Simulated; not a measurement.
## Electronic structure of C₂H₁₁BOSi₂ (SMILES C[SiH2]CB(O)[SiH3]) in real space

```yaml
atoms:
  - { symbol: C, position_ang: [-0.3244, -2.1843, -0.1640] }
  - { symbol: Si, position_ang: [1.3325, -1.2601, -0.4642] }
  - { symbol: C, position_ang: [1.3500, 0.5195, 0.3259] }
  - { symbol: B, position_ang: [0.1281, 1.3438, -0.1788] }
  - { symbol: O, position_ang: [0.2690, 1.9985, -1.4026] }
  - { symbol: Si, position_ang: [-1.6366, 1.4710, 0.8637] }
  - { symbol: H, position_ang: [-1.1586, -1.6776, -0.6769] }
  - { symbol: H, position_ang: [-0.2587, -3.2166, -0.5461] }
  - { symbol: H, position_ang: [-0.5590, -2.2265, 0.9126] }
  - { symbol: H, position_ang: [2.4732, -2.0632, 0.1398] }
  - { symbol: H, position_ang: [1.5893, -1.1375, -1.9539] }
  - { symbol: H, position_ang: [1.3598, 0.3859, 1.4222] }
  - { symbol: H, position_ang: [2.3037, 0.9828, 0.0086] }
  - { symbol: H, position_ang: [-0.5146, 2.4883, -1.7396] }
  - { symbol: H, position_ang: [-2.0835, 0.1458, 1.4532] }
  - { symbol: H, position_ang: [-2.7848, 1.9941, 0.0084] }
  - { symbol: H, position_ang: [-1.5045, 2.4353, 2.0321] }
```

The calculation used RKS PBE-D4/6-31G.

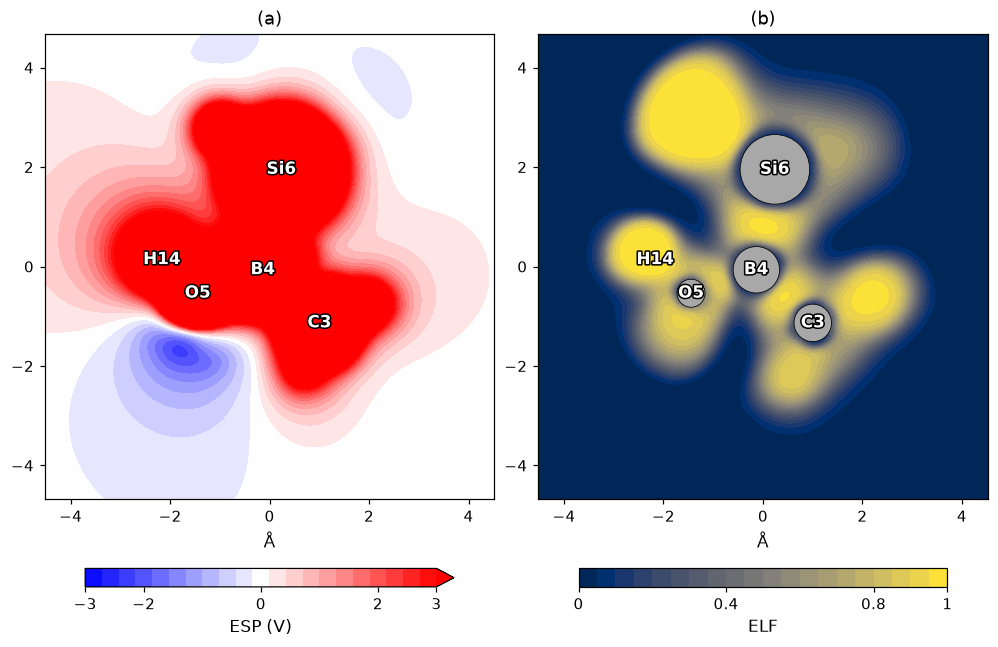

Figure 1. (a) electrostatic potential; (b) electron localisation function on the plane of atoms C3, B4 and Si6. Grey discs cover the atomic cores in the ELF map.

Q: Interpret the plot.

A: Atoms in the plane: C, B, O, Si and H. B–O (1.40 Å): the ELF peaks at about 0.90 between the atoms; a shared but strongly polarised pair. C–B (1.56 Å): the ELF peaks at about 0.95 between the atoms (a covalent bond). Si–B (2.05 Å): the ELF peaks at about 0.95 between the atoms (a covalent bond). O–H (0.98 Å): the ELF climbs to about 1 towards the hydrogen, as it does in any bond to H: a covalent bond by its length. The ELF also peaks beside O5, away from the bonds: lone-pair regions. In this plane, outside the dense part of the molecule, the potential is most negative (−2.3 V) near O5.

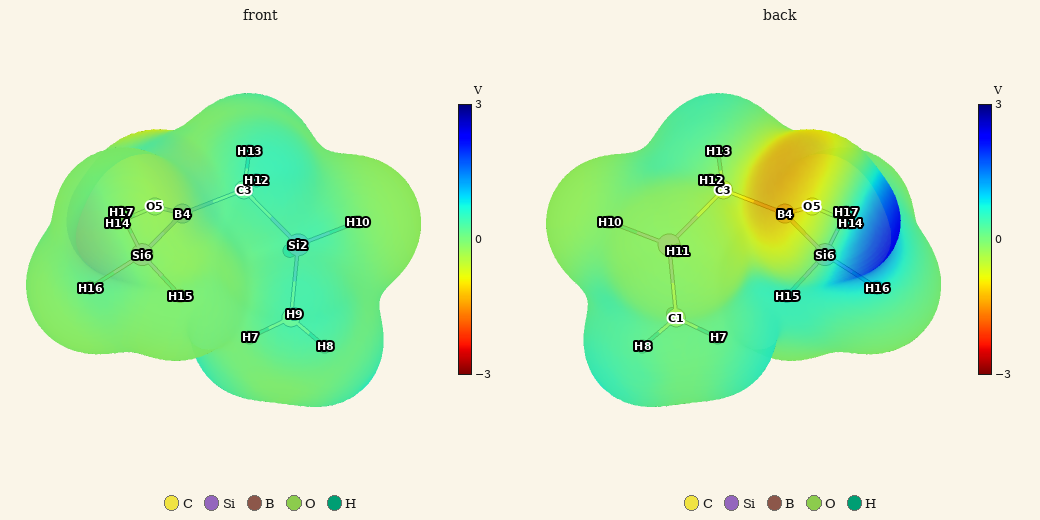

Figure 2. The molecular electrostatic potential painted on the density surface at 0.001 e/bohr³, seen from the front and from behind; the colour scale runs from red (negative) to blue (positive).

Q: Which sites attract a positive test charge, and which a negative one?

A: A positive charge is drawn to the negative regions and a negative charge to the positive ones. The most negative region (about −1.3 V) lies over O5, the most positive (about +2.2 V) over H14. O5 is a likely acceptor of a hydrogen bond.

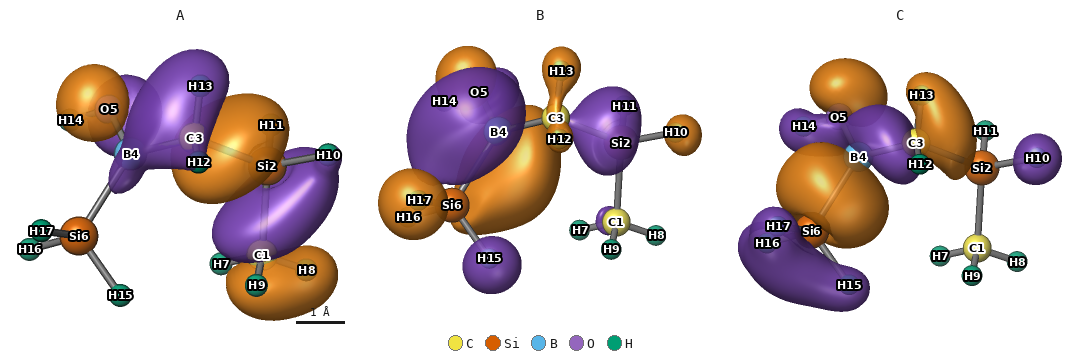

Figure 3. Three frontier orbitals at ±0.08 Å⁻³ᐟ² (orange and purple are the two phases), in no order.

Q: Which picture is the HOMO−1, the HOMO and the LUMO?

A: A is the HOMO−1 (−7.33 eV). Its weight (Hirshfeld) is mainly on C3 (about 25 %), Si2 (about 20 %), O5 (about 15 %) and C1 (about 15 %). C is the HOMO (−6.29 eV). It lies mainly on Si6 (about 25 %), B4 (about 20 %), O5 (about 20 %) and C3 (about 15 %). B is the LUMO (−1.44 eV). Its weight (Hirshfeld) is mainly on B4 (about 40 %), O5 (about 15 %), Si2 (about 5 %) and C3 (about 5 %).

Q: What is the HOMO–LUMO gap?

A: 4.85 eV between the orbital energies.

Timing: the PBE-D4/6-31G relaxation behind this (17 atoms in its input) took 2.6 min of wall time on one thread of Arm Neoverse V1. The command was `dft run input.yaml --threads 1 --pin off --max-ram 2048MiB --backend cpu --events-out ev --progress --plain --runs-dir out`. The host was shared, and the program was a development build.
